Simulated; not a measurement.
## Pb₂TeS: single-point calculation

System: Pb₂TeS (4 atoms in the cell).
Method: DFT, PBE, plane waves, PAW, no spin polarisation.

The structure was built on a prototype by a generator; it need not be a known phase. The geometry comes from this level: r2SCAN. It belongs to a series of runs on one base structure; here: scf.convergence.dr2_threshold = 1e-12.

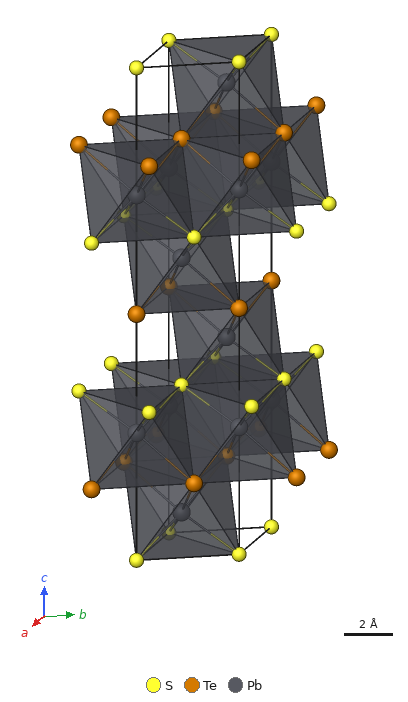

The structure as given in the input (polyhedral view of the cell 3 times as large as that of the calculation, set on its symmetry axes, seen slightly off an axis; polyhedra are completed across the faces of the cell). An atom can appear more than once, as a periodic image.

Input
```yaml
crystal:
  lattice:
    - [2.2112071127, 1.2766410217, 7.2054044859]
    - [-2.2112071127, 1.2766410217, 7.2054044859]
    - [0.0, -2.5532820435, 7.2054044859]
  atoms:
    - { symbol: S, position: [1.0, 0.0, 0.0] }
    - { symbol: Te, position: [0.5, 0.5, 0.5] }
    - { symbol: Pb, position: [0.258494425, 0.258494425, 0.258494425] }
    - { symbol: Pb, position: [0.741505575, 0.741505575, 0.741505575] }
kpoints:
  mp_grid: { grid: [6, 6, 6] }
hamiltonian:
  xc: pbe
scf:
  occupations: { method: fixed }
  n_extra_bands: 5
  convergence: { dr2_threshold: 1.0e-12 }
  max_iter: 80
output:
  forces: true
  stress: true
  eigenvalues: true
```

Launch command:
```bash
dft run input.yaml --threads 4 --pin off --max-ram 3686MiB --backend cpu --events-out ev --progress --plain --runs-dir out
```

The program's output
```
basis.fft_grid_basis auto: the FFT boxes are laid along the combinations [[1, 0, -1], [0, 1, -1], [0, 0, 1]] of the cell's own vectors, 4.422, 4.422 and 7.644 Å long. The dense box has 30×30×54 points. Along the cell's own vectors, as sized, it would have 54×54×54, 3.24 times as many. Of the 12 symmetry operations that the crystal satisfies within crystal.symmetry.tolerance (time reversal apart; of a slab, those that keep its plane) the dense box along the cell's own vectors carries 12, and the one as laid loses 8 of those. basis.fft_grid_basis: typed keeps the cell's own vectors: state it where this run's energies or levels are differenced outside the engine with another run's, or held beside a run that keeps those vectors.
scf.n_extra_bands = 5 over 25 filled bands (N_el = 50.0): the run solves 30 bands
Engine: dft, aarch64-unknown-linux-gnu
Pseudopotentials: kind: paw
Pseudopotential: S, paw, valence charge 6, recommended cutoff 420 eV (normal), S.paw
Pseudopotential: Te, paw, valence charge 16, recommended cutoff 420 eV (normal), Te.paw
Pseudopotential: Pb, paw, valence charge 14, recommended cutoff 420 eV (normal), Pb.paw
Functional definition: PBE
  parameter kappa = 0.804
  parameter beta = 0.06672455060314922
  exchange = pbe_x(kappa = kappa, mu = beta*pi^2/3)
  correlation = pbe_c(beta = beta)
Crystal: 4 atoms, lattice volume = 122.042 Å³
Basis set: ecut = 420 eV, 2437 PW (Γ), FFT grids on a1−a3, a2−a3, a3, exchange–correlation on 60×60×108 points (8 copies of the dense FFT grid, shifted against one another)
Bands: 30, of which v1, the nominal top of the filled ones, is band 25 counted from 1 (24 counted from 0)
Symmetry: 12 space group operations
Space group: R-3m (ITA 166), of the structure as read, at distance tolerance 5.0e-5 Å
k-points: 32 of 216
Non-local potential: S, projectors of the file, l = 0: 2, l = 1: 2, l = 2: 2
Non-local potential: Te, projectors of the file, l = 0: 2, l = 1: 2, l = 2: 2, l = 3: 2
Non-local potential: Pb, projectors of the file, l = 0: 2, l = 1: 2, l = 2: 2, l = 3: 2
PAW form: soft (Blöchl's): semilocal exchange-correlation on the pseudo side does not see the compensation charge
PAW one-centre angular grid: S, 110 points (default); XC on 64 Gauss nodes
PAW one-centre angular grid: Te, 590 points (default); XC on 64 Gauss nodes
PAW one-centre angular grid: Pb, 590 points (default); XC on 64 Gauss nodes
Initial density: superposition of atomic densities (neutral atoms: chi_scale 0, normalization atom), corrected by the library's trained network
Initial wavefunctions: pseudopotential atomic-orbital guess
Functional: x = pbe(κ = 0.804, μ = 0.2195149727645171), c = pbe(β = 0.06672455060314922)
SCF iter   1: F=—  HF=-31696.668586 eV  |F-HF|=—  |Δ(HF+E_count)|=         —  Δρ=1.06e-3  dr2=3.55e-3  ethr=1.77e-3  ⟨swp⟩=5.0  Hψ=3524  notcnv=0  defer=78
preconditioner: auto → Resta (q_TF=auto, 2.351 Å⁻¹)  ε∞=3.3  [insulator: Δε(μ)=0.603 eV  Ē_g=13.924 eV  n_scr=28 (ndim 8)  ℏωp=21.3 eV  f_vac=0.006  ε∞_Penn≈3.3]
SCF iter   2: F=—  HF=-31696.665391 eV  |F-HF|=—  |Δ(HF+E_count)|=   3.20e-3  Δρ=4.51e-4  dr2=1.74e-4  ethr=7.10e-6  ⟨swp⟩=3.0  Hψ=1985  notcnv=0  defer=93
SCF iter   3: F=—  HF=-31696.665467 eV  |F-HF|=—  |Δ(HF+E_count)|=   7.64e-5  Δρ=2.32e-4  dr2=4.82e-5  ethr=3.48e-7  ⟨swp⟩=3.0  Hψ=1744  notcnv=0  defer=90
SCF iter   4: F=—  HF=-31696.665513 eV  |F-HF|=—  |Δ(HF+E_count)|=   4.65e-5  Δρ=1.01e-4  dr2=9.88e-6  ethr=9.65e-8  ⟨swp⟩=2.0  Hψ=1217  notcnv=0  defer=67
SCF iter   5: F=—  HF=-31696.665520 eV  |F-HF|=—  |Δ(HF+E_count)|=   6.92e-6  Δρ=2.62e-5  dr2=8.57e-7  ethr=1.98e-8  ⟨swp⟩=2.0  Hψ=1248  notcnv=0  defer=55
SCF iter   6: F=—  HF=-31696.665523 eV  |F-HF|=—  |Δ(HF+E_count)|=   2.83e-6  Δρ=4.66e-6  dr2=4.18e-8  ethr=1.71e-9  ⟨swp⟩=2.0  Hψ=1242  notcnv=0  defer=42
SCF iter   7: F=—  HF=-31696.665523 eV  |F-HF|=—  |Δ(HF+E_count)|=   4.20e-8  Δρ=1.20e-6  dr2=3.56e-9  ethr=8.36e-11  ⟨swp⟩=2.0  Hψ=1528  notcnv=0  defer=42
SCF iter   8: F=—  HF=-31696.665523 eV  |F-HF|=—  |Δ(HF+E_count)|=   2.03e-9  Δρ=4.73e-7  dr2=2.66e-10  ethr=7.13e-12  ⟨swp⟩=2.0  Hψ=1586  notcnv=0  defer=42
SCF iter   9: F=—  HF=-31696.665523 eV  |F-HF|=—  |Δ(HF+E_count)|=  1.20e-10  Δρ=1.39e-7  dr2=2.13e-11  ethr=1.00e-12  ⟨swp⟩=2.0  Hψ=1728  notcnv=0  defer=42
SCF iter  10: F=-31696.665523 eV  HF=-31696.665523 eV  |F-HF|=3.64e-12  |Δ(HF+E_count)|=  1.09e-11  Δρ=2.54e-8  dr2=9.15e-13  ethr=1.00e-12  ⟨swp⟩=12.2  Hψ=6696  notcnv=0
SCF 1 converged in 10 iterations: F = -31696.665523 eV  dr2 = 9.15e-13
  greatest PAW one-centre occupation: 0.998 electrons in one spin orbital (limit 2), on the Te atom at site 1 (counted from 0), in its partial waves of l = 2
```

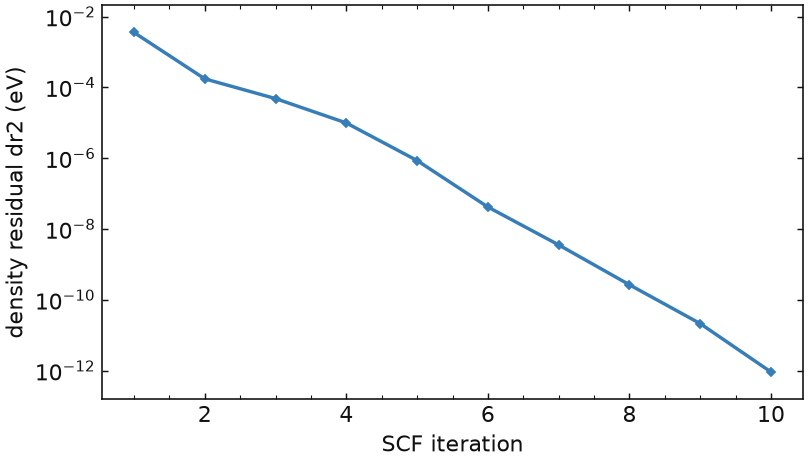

Convergence of the self-consistent field: density residual dr2 against the SCF iteration. The residual falls at every step.

```
SCF converged after 10 iterations
Free energy (F): -31696.665523 eV
Harris-Foulkes:  -31696.665523 eV  (|F-HF|=3.64e-12)
Internal energy: -31696.665523 eV  (E = F + TS)
E sigma→0 (E₀):  -31696.665523 eV
Fermi energy:    8.220709 eV
--- Per-component energies (eV) ---
  E_band       = -385.051868
  E_kinetic    = 860.321036
  E_local      = -3721.711051  (includes V_loc(G=0)·N_el)
  E_nonlocal   = 418.364712
  E_hartree    = 1781.194214
  E_xc         = -663.383865
  E_vxc        = -456.654929  (∫ρ·V_xc dr)
  E_paw        = -26069.944733  (= ΣΔE_a)
  E_vpaw       = -1047.760009  (= ΣTr[D̂ρ^β])
  E_aug_tail   = -0.000074  (compensation charges beyond the density's cutoff)
  E_ewald      = -4301.505762
  E_smearing   = -0.000000  (= −TS)
  E_closure    = 0.000000  (closes the sum)
  Σ components = -31696.665523   (vs F -31696.665523, Δ=0.00e0)
--- Forces (eV/Å), atoms counted from 1 ---
  atom   1  S      0.00000000     0.00000000     0.00000000
  atom   2  Te     0.00000000     0.00000000    -0.00000000
  atom   3  Pb     0.00000000    -0.00000000     0.01577481
  atom   4  Pb     0.00000000     0.00000000    -0.01577481
  max |Σ_I F_I| component: 3.29e-31 eV/Å
--- Stress (GPa, compression-positive) ---
        0.730111       0.000000       0.000000
        0.000000       0.730111      -0.000000
        0.000000      -0.000000       0.824791
  P = ⅓ Tr σ = 0.7617 GPa (7.617 kbar)
--- Band table (eV; the first three rows and the last of 32) ---
  k-point 0: bands = ["-27.8447", "-27.8423", "-27.8423", "-27.8208", "-27.8208", "-8.5116", "-8.5116", "-8.4994", "-8.4994", "-8.4950", "-8.4938", "-8.4879", "-8.4879", "-8.4636", "-8.4636", "-4.5519", "-2.8113", "-0.2567", "2.3123", "6.2301", "6.2301", "6.6382", "7.5300", "7.5300", "8.2207", "8.9291", "9.8682", "9.8682", "12.8085", "12.8085"]
  k-point 1: bands = ["-27.8446", "-27.8424", "-27.8423", "-27.8207", "-27.8205", "-8.5239", "-8.5058", "-8.5029", "-8.4975", "-8.4945", "-8.4889", "-8.4882", "-8.4829", "-8.4691", "-8.4636", "-4.3714", "-2.6782", "-0.0680", "1.7624", "5.5212", "6.0238", "6.4894", "7.1579", "7.2629", "7.3492", "9.9539", "10.4773", "10.9516", "11.8924", "12.3561"]
  k-point 2: bands = ["-27.8443", "-27.8425", "-27.8423", "-27.8207", "-27.8200", "-8.5478", "-8.5143", "-8.5036", "-8.5025", "-8.4881", "-8.4858", "-8.4793", "-8.4712", "-8.4703", "-8.4617", "-3.9291", "-2.3650", "0.1873", "0.8672", "4.3171", "5.6647", "6.1696", "6.5237", "6.6540", "7.0424", "10.1827", "11.1218", "11.3612", "11.8483", "12.1201"]
  k-point 31: bands = ["-27.8447", "-27.8423", "-27.8423", "-27.8208", "-27.8208", "-8.5053", "-8.5053", "-8.4976", "-8.4948", "-8.4948", "-8.4935", "-8.4935", "-8.4908", "-8.4688", "-8.4688", "-4.4021", "-3.2323", "0.7688", "1.4210", "6.2344", "6.2344", "7.2268", "7.3579", "7.4143", "7.4143", "10.4825", "10.8055", "10.8858", "10.8858", "11.2754"]
```

Key numbers

| quantity | value |
| --- | --- |
| outcome | converged |
| space group (tolerance 0.01 Å) | R-3m (166) |
| electrons treated | 50 |
| free energy | −31696.6655 eV |
| Fermi energy | 8.221 eV |
| gap on the k-point mesh | 0.61 eV |
| pressure | 0.76 GPa |
| largest force (length of the vector) | 0.016 eV/Å |
| hardware | 4 threads of Arm Neoverse V1, 112 GiB of memory available, shared host |
| wall time | 3 s (CPU time 11 s) |
| peak memory | 0.48 GiB |

Settings chosen away from the usual ones: scf.convergence.dr2_threshold = 1e-12. Spin–orbit coupling is left out, which matters for Pb.
